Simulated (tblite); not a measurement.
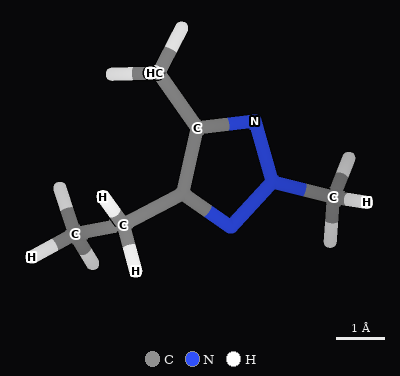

This is the input geometry for a relaxation of C6H11N3. Style: stick. Shown at a tilt.

All numbers below come from tblite, GFN2-xTB geometry optimisation, gas phase.

```xyz
20

C    -2.4686   -0.6171   -0.8177
C    -1.7590   -0.4189    0.4977
C    -0.2819   -0.2306    0.3331
N     0.5551   -1.2582    0.3299
N     1.7382   -0.6567    0.1508
C     2.9627   -1.4084    0.1065
N     1.7434    0.6889    0.0211
C     0.4448    0.9768    0.1408
C    -0.0498    2.3603    0.0601
H    -2.1026   -1.4931   -1.3472
H    -2.3509    0.2550   -1.4699
H    -3.5530   -0.7588   -0.6455
H    -2.1858    0.4418    1.0409
H    -1.9325   -1.2961    1.1447
H     3.6825   -0.8806   -0.5291
H     2.7621   -2.4013   -0.2831
H     3.3504   -1.4775    1.1334
H    -0.8199    2.4509   -0.7195
H     0.7518    3.0680   -0.1702
H    -0.4922    2.6661    1.0199
```

Q: Where does the relaxation end?

A: The largest move after the best rigid fit is that of N7, 0.066 Å. By element the largest moves are N 0.066 Å, H 0.064 Å, C 0.040 Å. Among the contacts that change: N5–N7 1.352 → 1.313 Å, N4–N5 1.339 → 1.312 Å, C1–C2 1.508 → 1.530 Å, C1–H12 1.107 → 1.087 Å. Among the angles between lasting bonds that change: H13–C2–H14 105.7° → 108.9°, C3–N4–N5 102.1° → 105.1°, N4–N5–N7 117.6° → 114.7°. After 41 geometry steps the energy has fallen by 16.7 kJ/mol. The run took 0.21 s on 1 thread of Arm Neoverse V2 (shared host).

Step by step:

| step | E − E(0), kJ/mol |
| --- | --- |
| 0 | 0.00 |
| 1 | -14.01 |
| 2 | -15.40 |
| 3 | -15.70 |
| 4 | -16.04 |
| 5 | -16.29 |
| 6 | -16.39 |
| 7 | -16.44 |
| 8 | -16.47 |
| 9 | -16.50 |
| 10 | -16.51 |
| 12 | -16.54 |
| 13 | -16.55 |
| 15 | -16.57 |
| 17 | -16.59 |
| 18 | -16.60 |
| 20 | -16.62 |
| 21 | -16.63 |
| 23 | -16.65 |
| 25 | -16.66 |
| 26 | -16.67 |
| 28 | -16.68 |
| 30 | -16.69 |
| 31 | -16.69 |
| 33 | -16.70 |
| 34 | -16.70 |
| 36 | -16.71 |
| 38 | -16.72 |
| 39 | -16.72 |
| 41 | -16.72 |

The structure at the end:

```xyz
20

C    -2.4539   -0.5998   -0.8179
C    -1.7664   -0.4200    0.5366
C    -0.3022   -0.2231    0.3640
N     0.5708   -1.2251    0.3615
N     1.7367   -0.6626    0.1451
C     2.9583   -1.4056    0.1041
N     1.6983    0.6428    0.0069
C     0.4163    0.9672    0.1359
C    -0.0760    2.3647    0.0502
H    -2.0467   -1.4695   -1.3279
H    -2.2961    0.2739   -1.4469
H    -3.5235   -0.7428   -0.6848
H    -2.1867    0.4461    1.0524
H    -1.9313   -1.3087    1.1473
H     3.6634   -0.8778   -0.5353
H     2.7515   -2.3984   -0.2919
H     3.3839   -1.5010    1.1063
H    -0.8221    2.4597   -0.7373
H     0.7570    3.0281   -0.1633
H    -0.5364    2.6624    0.9919
```

The end point in the same view:

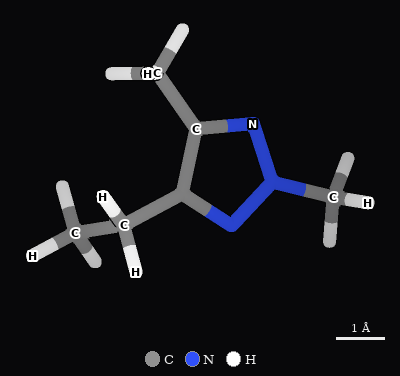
